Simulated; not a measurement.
# Run report: C2H8AlN, molecular dynamics (part 2 of 2)

Continued. System: C2H8AlN. Method: RKS PBE/6-31G*. The geometry comes from this level: PBE0-D4/def2-TZVP.

Geometry of the input (Å):
```
C  -1.3072  1.3505  -0.5699
Al -0.6116  -0.0739  0.5817
C  1.3194  -0.3136  0.7654
N  0.7592  -1.2151  -0.3314
H  -2.1540  1.0103  -1.1738
H  -1.6643  2.1983  0.0242
H  -0.5456  1.7392  -1.2531
H  -1.5435  -0.9997  1.4824
H  2.0387  0.3850  0.3437
H  1.7902  -0.9075  1.5448
H  1.1401  -1.0280  -1.2484
H  0.8555  -2.2006  -0.1315
```

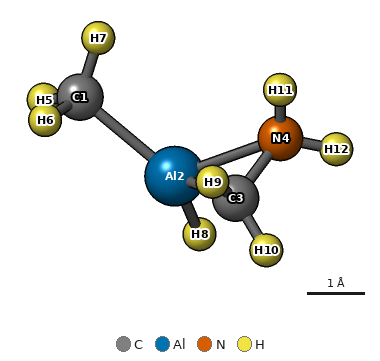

Figure 1. The geometry at step 20 of the log (ball-and-stick view, seen at a tilt; atoms are numbered from 1 in the order of the input).

### Trajectory as extended XYZ, continued
```
12
Properties=species:S:1:pos:R:3:forces:R:3 step=10 time_fs=20.0 energy=-10281.53196 temperature=428.4
C    -1.3795    1.2484   -0.5514    0.7025   1.0063  -1.1651
Al   -0.6037   -0.1185    0.5236   -0.5828  -0.6409   1.3321
C     1.3211   -0.2432    0.8163    0.3208  -0.5368  -0.0696
N     0.7917   -1.2693   -0.2631   -0.3174   2.1554   1.4352
H    -2.4066    0.9869   -0.7806   -0.7105   0.1508  -0.0988
H    -1.3217    2.2457   -0.0520   -0.2364  -0.3663  -0.1637
H    -0.8544    1.3775   -1.5438   -0.3040  -0.0379   0.5834
H    -1.5626   -1.1191    1.4347    0.3307   0.3404  -0.1575
H     2.2420    0.2832    0.5373   -0.1979   0.3227  -0.7328
H     1.6725   -0.8279    1.6575   -0.2323  -0.5710   0.6452
H     1.0601   -1.0021   -1.1666    0.7465   0.4117  -1.9992
H     1.0048   -2.2053   -0.0886    0.4810  -2.2345   0.3908
12
Properties=species:S:1:pos:R:3:forces:R:3 step=11 time_fs=22.0 energy=-10281.60609 temperature=509.0
C    -1.3920    1.2531   -0.5774    0.3227   1.1701   0.1613
Al   -0.6034   -0.1261    0.5327   -0.7752  -0.4866   0.8565
C     1.3269   -0.2508    0.8201    0.3906   0.9164  -2.1359
N     0.8198   -1.2729   -0.2639    0.1541   1.4103  -0.6773
H    -2.4430    1.0537   -0.7809   -0.5521   0.0925   0.0776
H    -1.2820    2.2700   -0.0693   -0.2903  -0.9279  -0.4451
H    -0.9246    1.3694   -1.5628    0.2589   0.0394  -0.2464
H    -1.5705   -1.1494    1.4347    0.4192   0.4440  -0.2063
H     2.2486    0.3153    0.4907   -0.9289  -0.3308   0.0384
H     1.6038   -0.8551    1.6178    0.6433  -1.2714   2.0076
H     1.0446   -0.9989   -1.2429    0.1572  -0.4195   0.7018
H     1.0280   -2.2379   -0.0613    0.2006  -0.6368  -0.1322
12
Properties=species:S:1:pos:R:3:forces:R:3 step=12 time_fs=24.0 energy=-10281.57018 temperature=493.2
C    -1.4055    1.2643   -0.6031   -0.7455   0.2444   0.5986
Al   -0.6044   -0.1332    0.5400   -0.7524  -0.1976   0.2393
C     1.3339   -0.2568    0.8156    0.5229  -0.0904  -1.0749
N     0.8480   -1.2748   -0.2680    0.3739  -0.5293  -1.5209
H    -2.5046    1.1189   -0.7741    0.4756   0.1325   0.2908
H    -1.2444    2.2542   -0.1066   -0.2579  -0.3222  -0.1322
H    -0.9858    1.3773   -1.5900    0.5329  -0.0045  -0.8303
H    -1.5515   -1.1575    1.4190    0.2885   0.3357  -0.0711
H     2.2169    0.3458    0.4419   -0.7618  -0.5694   0.5543
H     1.5564   -0.9175    1.6513    0.5372   0.1549   0.4618
H     1.0361   -1.0128   -1.3073    0.0259  -0.7039   2.1972
H     1.0680   -2.2954   -0.0449   -0.2393   1.5499  -0.7126
12
Properties=species:S:1:pos:R:3:forces:R:3 step=13 time_fs=26.0 energy=-10281.57006 temperature=463.0
C    -1.4217    1.2770   -0.6265   -1.0604  -0.8397  -0.1476
Al   -0.6066   -0.1387    0.5463   -0.4358   0.2579  -0.4226
C     1.3419   -0.2611    0.8066   -0.5279  -1.6744   0.5967
N     0.8764   -1.2781   -0.2751   -0.1046  -0.6269  -0.4876
H    -2.5509    1.1832   -0.7641    1.0227   0.0574   0.3404
H    -1.2151    2.2270   -0.1481   -0.0579   0.7281   0.3650
H    -1.0309    1.3851   -1.6430    0.3119  -0.1487  -0.3183
H    -1.5054   -1.1500    1.3970   -0.0557  -0.0021   0.2313
H     2.1512    0.3573    0.4200    0.4107   0.0227   0.3986
H     1.5288   -0.9550    1.7128    0.4166   1.3665  -1.1232
H     1.0386   -1.0515   -1.2877    0.2800  -0.2208   1.1339
H     1.1018   -2.2801   -0.0481   -0.1997   1.0799  -0.5667
12
Properties=species:S:1:pos:R:3:forces:R:3 step=14 time_fs=28.0 energy=-10281.42795 temperature=443.0
C    -1.4416    1.2878   -0.6516    0.0245  -0.5101  -0.3070
Al   -0.6105   -0.1444    0.5531   -0.0549   0.7528  -1.0173
C     1.3493   -0.2713    0.7998   -1.6434  -2.1872   1.2495
N     0.9027   -1.2820   -0.2800   -1.2941   1.3653   1.8587
H    -2.5561    1.2396   -0.7423    0.4665  -0.0243   0.2342
H    -1.1727    2.2344   -0.1634   -0.1395   0.3368   0.0735
H    -1.0677    1.3861   -1.7051    0.0136  -0.2364   0.5153
H    -1.4533   -1.1438    1.3982   -0.3952  -0.3576   0.5059
H     2.0970    0.3703    0.4172    1.3670   0.7274   0.0450
H     1.5164   -0.9351    1.7464    0.4689   1.3972  -1.5075
H     1.0678   -1.0988   -1.2249    0.7642   0.7671  -2.0338
H     1.1246   -2.2117   -0.0716    0.4225  -2.0311   0.3835
12
Properties=species:S:1:pos:R:3:forces:R:3 step=15 time_fs=30.0 energy=-10281.53608 temperature=555.0
C    -1.4639    1.2995   -0.6782    1.3378   0.2431   0.5490
Al   -0.6166   -0.1482    0.5602   -0.0780   0.8298  -1.2339
C     1.3501   -0.2916    0.7980   -0.7435   0.3548  -0.6375
N     0.9263   -1.2817   -0.2794   -1.0712   0.5181   0.9494
H    -2.5546    1.2970   -0.7166   -0.3700  -0.0446   0.1534
H    -1.1225    2.2594   -0.1678   -0.4755  -0.6121  -0.5001
H    -1.1092    1.3847   -1.7393   -0.0005  -0.2344   0.5571
H    -1.4258   -1.1523    1.4431   -0.3763  -0.3035   0.4119
H     2.0960    0.4182    0.4143    0.2453  -0.2200   0.5188
H     1.5193   -0.8580    1.7221    0.7041   0.1505  -0.1232
H     1.1175   -1.1184   -1.2430    0.5705   0.7832  -1.0186
H     1.1748   -2.2212   -0.0858    0.2573  -1.4648   0.3737
12
Properties=species:S:1:pos:R:3:forces:R:3 step=16 time_fs=32.0 energy=-10281.35338 temperature=421.2
C    -1.4817    1.3118   -0.7018    0.9171   0.0836   1.6331
Al   -0.6241   -0.1481    0.5641   -0.3673   0.5191  -1.0277
C     1.3443   -0.3127    0.7963   -0.2153   3.3875  -3.5172
N     0.9480   -1.2794   -0.2752    0.0557  -2.2639  -0.8999
H    -2.5824    1.3485   -0.6924   -0.0095  -0.0775   0.0939
H    -1.0931    2.2577   -0.1950   -0.5112  -0.6087  -0.5335
H    -1.1464    1.3680   -1.7404    0.1976  -0.1861  -0.2829
H    -1.4203   -1.1719    1.5127   -0.1163   0.0566   0.0207
H     2.1026    0.4584    0.4253   -0.6581  -1.0130   0.6975
H     1.5494   -0.7657    1.6837    1.1663  -1.6647   2.6308
H     1.1812   -1.1083   -1.2923    0.0544   0.3430   1.4322
H     1.2360   -2.2916   -0.0838   -0.5134   1.4241  -0.2469
12
Properties=species:S:1:pos:R:3:forces:R:3 step=17 time_fs=34.0 energy=-10281.42864 temperature=412.4
C    -1.4960    1.3244   -0.7187   -0.0648  -1.0492   1.4968
Al   -0.6322   -0.1460    0.5639   -0.5885   0.2171  -0.6995
C     1.3347   -0.3237    0.7846    0.3638   2.3774  -0.2894
N     0.9656   -1.2836   -0.2715    0.2649  -2.6893  -1.3793
H    -2.6130    1.3923   -0.6636    0.5861  -0.1827  -0.0715
H    -1.0905    2.2236   -0.2501    0.0253   0.5792   0.0867
H    -1.1678    1.3413   -1.7532    0.1194  -0.2071  -0.5378
H    -1.4250   -1.1854    1.5713    0.0828   0.3394  -0.3301
H     2.0717    0.4579    0.4518   -0.3614  -0.6546   0.2163
H     1.6269   -0.7385    1.7402    0.3133  -0.6594   0.1721
H     1.2515   -1.0886   -1.2782   -0.1424   0.1765   1.5691
H     1.2620   -2.3089   -0.0920   -0.5986   1.7527  -0.2335
12
Properties=species:S:1:pos:R:3:forces:R:3 step=18 time_fs=36.0 energy=-10281.34250 temperature=327.1
C    -1.5105    1.3356   -0.7279   -0.1529  -2.1537   0.2449
Al   -0.6389   -0.1443    0.5613   -0.7201   0.0736  -0.4317
C     1.3251   -0.3267    0.7728   -0.0013   0.3142   2.9434
N     0.9822   -1.2945   -0.2700   -0.4172  -1.1165  -0.8027
H    -2.6215    1.4356   -0.6371    0.5594  -0.2606  -0.2039
H    -1.0819    2.2033   -0.3069    0.6275   1.7009   0.6337
H    -1.1782    1.3098   -1.7902   -0.2955  -0.2007   0.3101
H    -1.4394   -1.1824    1.6030    0.1769   0.4479  -0.5248
H     2.0070    0.4370    0.4831    0.9222   0.7532  -0.6443
H     1.7158   -0.7380    1.7955   -0.6776   0.1150  -1.8485
H     1.3138   -1.0771   -1.2130    0.1020   0.4093   0.0103
H     1.2660   -2.2668   -0.1164   -0.1234  -0.0827   0.3136
12
Properties=species:S:1:pos:R:3:forces:R:3 step=19 time_fs=38.0 energy=-10281.23336 temperature=314.2
C    -1.5271    1.3417   -0.7357    1.5146  -0.9284   0.3286
Al   -0.6428   -0.1423    0.5567   -0.8311   0.0595  -0.2485
C     1.3159   -0.3282    0.7714   -0.1716  -0.3557   3.3960
N     0.9998   -1.3071   -0.2696   -1.3675   0.9128  -0.1397
H    -2.6123    1.4754   -0.6195   -0.0231  -0.2252  -0.2288
H    -1.0404    2.2486   -0.3374   -0.0662   0.2419  -0.0443
H    -1.1843    1.2684   -1.8171   -0.6041  -0.0745   0.9119
H    -1.4577   -1.1634    1.6196    0.2183   0.4539  -0.6188
H     1.9645    0.4467    0.4914    1.2911   1.2413  -1.0025
H     1.7769   -0.7391    1.7647   -0.9232   0.1649  -1.6580
H     1.3725   -1.0623   -1.1534    0.5179   0.6352  -1.4839
H     1.2639   -2.2393   -0.1321    0.4448  -2.1256   0.7880
12
Properties=species:S:1:pos:R:3:forces:R:3 step=20 time_fs=40.0 energy=-10281.37097 temperature=353.8
C    -1.5398    1.3478   -0.7434    2.7240   0.0728   0.9240
Al   -0.6458   -0.1401    0.5526   -0.8567   0.1244  -0.2088
C     1.3079   -0.3322    0.7812    0.4129   1.8816   0.6272
N     1.0161   -1.3158   -0.2689   -0.3686  -0.4584  -1.2354
H    -2.6062    1.4977   -0.6105   -0.4836  -0.1426  -0.1882
H    -1.0053    2.3043   -0.3642   -0.7490  -1.0178  -0.5175
H    -1.2004    1.2284   -1.8147   -0.6098   0.0273   0.7309
H    -1.4747   -1.1375    1.6243    0.2161   0.3988  -0.6294
H     1.9718    0.5026    0.4536   -0.1609  -0.4722  -0.2695
H     1.7919   -0.7392    1.6547    0.0466  -0.5176   0.6566
H     1.4480   -1.0271   -1.1514   -0.1178  -0.1574  -0.1668
H     1.2739   -2.3007   -0.1139   -0.0534   0.2611   0.2770
12
Properties=species:S:1:pos:R:3:forces:R:3 step=21 time_fs=42.0 energy=-10281.08305 temperature=231.8
C    -1.5432    1.3563   -0.7459    2.2384   0.2145   1.7042
Al   -0.6495   -0.1389    0.5499   -0.7239   0.2786  -0.3211
C     1.3034   -0.3295    0.7921   -0.1745   3.4841  -2.4311
N     1.0320   -1.3255   -0.2705    0.4536  -0.9967  -2.2556
H    -2.6174    1.5038   -0.6121   -0.2160  -0.1399  -0.1192
H    -0.9990    2.3251   -0.4040   -0.8254  -1.1212  -0.4594
H    -1.2370    1.2037   -1.7889   -0.2830  -0.0635  -0.1981
H    -1.4865   -1.1007    1.6123    0.1285   0.2395  -0.5074
H     1.9792    0.5406    0.3918   -0.9076  -1.4265   0.4895
H     1.7979   -0.7564    1.5662    1.5137  -1.3657   3.0482
H     1.5164   -0.9926   -1.1700   -0.8987  -1.0508   1.2637
H     1.2866   -2.3585   -0.0845   -0.3052   1.9477  -0.2136
12
Properties=species:S:1:pos:R:3:forces:R:3 step=22 time_fs=44.0 energy=-10281.33025 temperature=383.4
C    -1.5398    1.3636   -0.7422    0.8524  -0.6645   1.9661
Al   -0.6539   -0.1372    0.5465   -0.4416   0.6084  -0.6352
C     1.2970   -0.3137    0.7953    1.4438   1.0862  -0.2054
N     1.0489   -1.3408   -0.2790    0.0317   0.2672  -1.8398
H    -2.6312    1.5013   -0.6157    0.2449  -0.1786  -0.0169
H    -1.0210    2.3020   -0.4538   -0.2179  -0.0301  -0.0257
H    -1.2850    1.1851   -1.7689    0.0408  -0.2400  -1.0457
H    -1.4927   -1.0441    1.5752   -0.1290  -0.1176  -0.1520
H     1.9622    0.5250    0.3395   -0.7266  -1.2080   0.8114
H     1.8513   -0.8288    1.5993   -0.1980   0.5496   0.3011
H     1.5489   -0.9946   -1.1539   -0.8221  -1.1415   1.0048
H     1.2924   -2.3389   -0.0675   -0.0783   1.0690  -0.1628
12
Properties=species:S:1:pos:R:3:forces:R:3 step=23 time_fs=46.0 energy=-10281.17581 temperature=333.9
C    -1.5349    1.3679   -0.7330   -0.0871  -2.4695   0.7670
Al   -0.6573   -0.1337    0.5412    0.0121   1.0398  -1.0967
C     1.2936   -0.2958    0.7975    1.3233  -1.5452   1.0723
N     1.0650   -1.3582   -0.2944   -2.1670   3.1477   0.1759
H    -2.6303    1.4829   -0.6194    0.2256  -0.1034   0.1627
H    -1.0446    2.2727   -0.5089    0.6953   1.7070   0.4737
H    -1.3305    1.1627   -1.7801    0.0657  -0.2216  -0.5875
H    -1.5043   -0.9930    1.5145   -0.5078  -0.5804   0.3453
H     1.9241    0.4675    0.3141    0.2651   0.0577   0.4451
H     1.8818   -0.8850    1.6409   -1.0824   1.6638  -1.0992
H     1.5574   -1.0558   -1.0991    0.5834  -0.0825  -1.4129
H     1.2873   -2.2655   -0.0503    0.6738  -2.6136   0.7544
12
Properties=species:S:1:pos:R:3:forces:R:3 step=24 time_fs=48.0 energy=-10281.21730 temperature=339.6
C    -1.5343    1.3642   -0.7217    0.7605  -1.8488  -0.3053
Al   -0.6590   -0.1268    0.5346    0.2759   1.1519  -1.2587
C     1.2975   -0.2862    0.8010   -0.0409  -2.9230   1.1666
N     1.0727   -1.3681   -0.3075   -2.2945   0.8920   1.9313
H    -2.6226    1.4541   -0.6237   -0.1293   0.0720   0.3714
H    -1.0368    2.3078   -0.5537    0.1525   0.8005   0.2805
H    -1.3728    1.1426   -1.8081    0.0673  -0.0731   0.4148
H    -1.5397   -0.9743    1.4646   -0.6009  -0.7167   0.4935
H     1.8960    0.4183    0.2989    1.3564   1.4233  -0.1848
H     1.8553   -0.8841    1.6410   -0.8378   1.6422  -0.9837
H     1.5934   -1.1274   -1.0946    1.1814   0.2722  -2.0671
H     1.3011   -2.2942    0.0075    0.1094  -0.6924   0.1414
12
Properties=species:S:1:pos:R:3:forces:R:3 step=25 time_fs=50.0 energy=-10281.30959 temperature=391.6
C    -1.5335    1.3556   -0.7117    1.4346  -0.3322  -0.7911
Al   -0.6579   -0.1172    0.5270    0.1265   0.8693  -0.9963
C     1.3043   -0.2866    0.8070   -0.5747  -0.9128  -1.4897
N     1.0749   -1.3761   -0.3106    0.2175  -1.0961   0.2990
H    -2.6257    1.4251   -0.6113   -0.0566   0.1834   0.4339
H    -1.0243    2.3708   -0.5908   -0.7103  -0.9036   0.0749
H    -1.4054    1.1147   -1.8217    0.1098   0.0598   0.9605
H    -1.6035   -0.9809    1.4343   -0.2637  -0.4431   0.2197
H     1.9206    0.4286    0.2727    0.5875   0.6327   0.5029
H     1.7879   -0.8265    1.6114    0.4060   0.3999   0.6667
H     1.6675   -1.1921   -1.1691   -0.7236  -0.3466   1.0663
H     1.3260   -2.3605    0.0747   -0.5532   1.8892  -0.9466
12
Properties=species:S:1:pos:R:3:forces:R:3 step=26 time_fs=52.0 energy=-10281.21201 temperature=377.5
C    -1.5302    1.3487   -0.7062    1.0127   0.1190  -0.3002
Al   -0.6532   -0.1080    0.5206   -0.2563   0.5050  -0.6326
C     1.3105   -0.2900    0.8057   -0.8109   1.2990  -4.1398
N     1.0815   -1.3866   -0.3114    0.8569  -0.9777  -0.1648
H    -2.6344    1.3963   -0.5734    0.3802   0.2286   0.3306
H    -1.0326    2.3902   -0.6342   -0.8347  -1.2495   0.1585
H    -1.4239    1.0781   -1.7893    0.1380  -0.0279   0.3795
H    -1.6838   -1.0077    1.4011    0.2439  -0.0524  -0.1307
H     1.9659    0.4622    0.2666   -0.3898  -0.3872   1.1164
H     1.7386   -0.7570    1.6128    1.4632  -0.9057   2.3724
H     1.7041   -1.2720   -1.2007   -1.2048  -0.0699   1.8878
H     1.3392   -2.3458    0.1071   -0.5985   1.5186  -0.8771
12
Properties=species:S:1:pos:R:3:forces:R:3 step=27 time_fs=54.0 energy=-10281.43279 temperature=445.8
C    -1.5239    1.3434   -0.7020   -0.0777  -0.6959   0.9749
Al   -0.6469   -0.0995    0.5158   -0.6264   0.2309  -0.3857
C     1.3132   -0.2903    0.7896    0.5838   0.2431  -1.3407
N     1.0939   -1.3975   -0.3158   -0.3997   1.3712   0.1902
H    -2.6343    1.3756   -0.5254    0.7018   0.2118   0.1773
H    -1.0664    2.3462   -0.6778   -0.1671   0.0594   0.3313
H    -1.4363    1.0384   -1.7307    0.1565  -0.4235  -1.0376
H    -1.7534   -1.0440    1.3531    0.6449   0.2366  -0.3231
H     1.9943    0.4790    0.3016   -0.5693  -0.5406   0.8853
H     1.7505   -0.7302    1.7126    0.0689   0.2087  -0.4427
H     1.6942   -1.3429   -1.1623   -0.2691   0.4603   0.5156
H     1.3334   -2.2646    0.1108   -0.0465  -1.3620   0.4552
12
Properties=species:S:1:pos:R:3:forces:R:3 step=28 time_fs=56.0 energy=-10281.15380 temperature=312.1
C    -1.5172    1.3369   -0.6908   -0.6211  -2.1780   1.0108
Al   -0.6409   -0.0913    0.5117   -0.7596   0.1032  -0.2827
C     1.3150   -0.2921    0.7711    0.8341  -0.6894   1.0544
N     1.1062   -1.4058   -0.3211   -2.1222   2.6451   1.8828
H    -2.6111    1.3730   -0.4829    0.3668   0.1099   0.1210
H    -1.1056    2.3033   -0.7101    0.7238   1.7952   0.3102
H    -1.4415    0.9872   -1.7037    0.0524  -0.4657  -1.1335
H    -1.7896   -1.0678    1.2889    0.7951   0.3271  -0.3199
H     2.0056    0.4769    0.3730   -0.1719  -0.0827   0.1644
H     1.7665   -0.7052    1.8030   -0.7466   0.5529  -2.2160
H     1.6822   -1.3824   -1.1095    1.4411   0.7032  -1.8620
H     1.3209   -2.2349    0.1234    0.2080  -2.8208   1.2706
12
Properties=species:S:1:pos:R:3:forces:R:3 step=29 time_fs=58.0 energy=-10281.34148 temperature=391.8
C    -1.5123    1.3236   -0.6743    0.6293  -0.8991  -0.2600
Al   -0.6363   -0.0836    0.5085   -0.5490   0.1268  -0.3274
C     1.3186   -0.2988    0.7555    0.5293  -0.7792   1.8931
N     1.1131   -1.4099   -0.3202   -0.0480  -0.4107   1.8104
H    -2.5773    1.3793   -0.4446   -0.4084  -0.0071   0.1563
H    -1.1192    2.3425   -0.7252    0.2649   0.2222   0.1873
H    -1.4430    0.9229   -1.7109   -0.0963   0.1002   0.0667
H    -1.7822   -1.0741    1.2142    0.6616   0.2018  -0.1554
H     2.0200    0.4765    0.4466    0.0986   0.2489  -0.4372
H     1.7539   -0.6641    1.8196   -0.8177   0.2176  -2.3037
H     1.7345   -1.3935   -1.1363    0.1506   0.3710   0.1108
H     1.3116   -2.3099    0.1834   -0.4149   0.6075  -0.7408
12
Properties=species:S:1:pos:R:3:forces:R:3 step=30 time_fs=60.0 energy=-10281.23574 temperature=313.4
C    -1.5058    1.3069   -0.6599    0.9692   0.8575  -0.7429
Al   -0.6334   -0.0751    0.5061   -0.0429   0.2544  -0.4551
C     1.3253   -0.3100    0.7461    0.2787   0.3491   1.0148
N     1.1212   -1.4143   -0.3127    1.1941  -1.4506   0.8633
H    -2.5652    1.3833   -0.4056   -0.4258  -0.1132   0.1003
H    -1.1282    2.4020   -0.7231   -0.2077  -1.5791   0.1109
H    -1.4591    0.8722   -1.7036   -0.1087   0.4584   0.5037
H    -1.7452   -1.0736    1.1381    0.3162  -0.0957   0.1007
H     2.0426    0.4935    0.4927   -0.2670  -0.1421  -0.6423
H     1.7108   -0.6156    1.7690   -0.3040  -0.5305  -0.9907
H     1.7881   -1.3941   -1.1667   -0.9991   0.0911   1.7089
H     1.2906   -2.3614    0.2241   -0.4028   1.9006  -1.5717
```

### Results in brief

```tsv
quantity	value
outcome	finished
mean temperature over the second half	369 K
trajectory	30 steps, 60 fs
ensemble	nvt_langevin
temperature in the input	700 K
time step	2 fs
potential energy (last step)	−10281.2358 eV
SCF solution under orbital rotations (last step)	stable
largest force (length of the vector) (last step)	2.499 eV/Å
dipole moment (last step)	3.08 D
hardware	2 threads of Intel Xeon @ 3.00GHz, 11 GiB of memory available, shared host
wall time	40 s (CPU time 75 s)
peak memory	0.14 GiB
```

### Remarks

So short a trajectory is not equilibrated. The logged temperature at the start can lie below the typed one, since it is counted over all degrees of freedom. The mean temperature stays far from the 700 K of the thermostat over the second half: the run isn't equilibrated.
